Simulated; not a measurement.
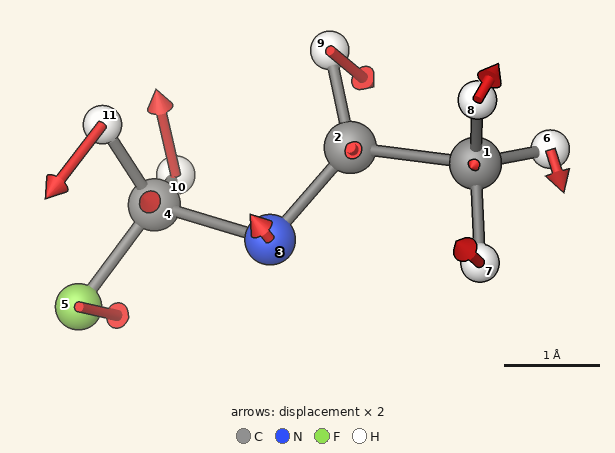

This is a relaxation of C3H6FN (coarse preliminary run). The starting structure is drawn; red arrows show the displacements, magnified 2 times. The two geometries are superimposed by the best rigid fit.

A ball-and-stick model, seen at a tilt.

The start comes from a force field.

Theory: RKS PBE-D4/def2-SVP.

Input file:
```yaml
crystal:
  periodic: [false, false, false]
  atoms:
    - {symbol: C, position_ang: [-0.863000, -1.363000, -0.969700]}
    - {symbol: C, position_ang: [-0.148800, -0.479200, -0.009800]}
    - {symbol: N, position_ang: [0.045800, 0.767900, -0.266900]}
    - {symbol: C, position_ang: [0.911200, 1.436400, 0.798000]}
    - {symbol: F, position_ang: [1.018400, 2.717200, 0.428200]}
    - {symbol: H, position_ang: [-0.281500, -2.136700, -1.300900]}
    - {symbol: H, position_ang: [-1.188400, -0.731200, -1.849200]}
    - {symbol: H, position_ang: [-1.757900, -1.701900, -0.487500]}
    - {symbol: H, position_ang: [0.211000, -0.963100, 0.951700]}
    - {symbol: H, position_ang: [1.830400, 0.979800, 0.951300]}
    - {symbol: H, position_ang: [0.288200, 1.416600, 1.775500]}
basis:
  gaussian: {orbitals: def2-SVP}
hamiltonian: {xc: pbe, dispersion: d4}
relax: {f_tol: 0.03, max_steps: 200}
```

Question: What happened in the run?

Answer: The energy falls by 13.5 kcal/mol in 13 accepted moves (17 points after the start). The largest force component goes from 5.4 to 0.029 eV/Å. The line search rejected the trial steps at points 2, 10, 12, 16 of the run, counted from 0. The atom that moves furthest after the best rigid fit is H11 (0.55 Å). Largest moves by element: H 0.55 Å, F 0.52 Å, N 0.20 Å, C 0.16 Å. Among the contacts that change: N3–C4 1.526 → 1.432 Å, C1–H6 1.023 → 1.111 Å, C4–H10 1.038 → 1.123 Å, C4–F5 1.337 → 1.379 Å. Bond angles that change, for instance: C2–N3–C4 111.7° → 118.0°, H6–C1–H8 112.4° → 106.3°, F5–C4–H10 113.0° → 108.1°. Among other motions, groups turn about N3–C4 by about 40°.

Timing: the run behind this (11 atoms in its input) needed 30 s of wall time on 4 threads of Intel Xeon Platinum 8175M. The host was shared with other jobs. The program was a development build.
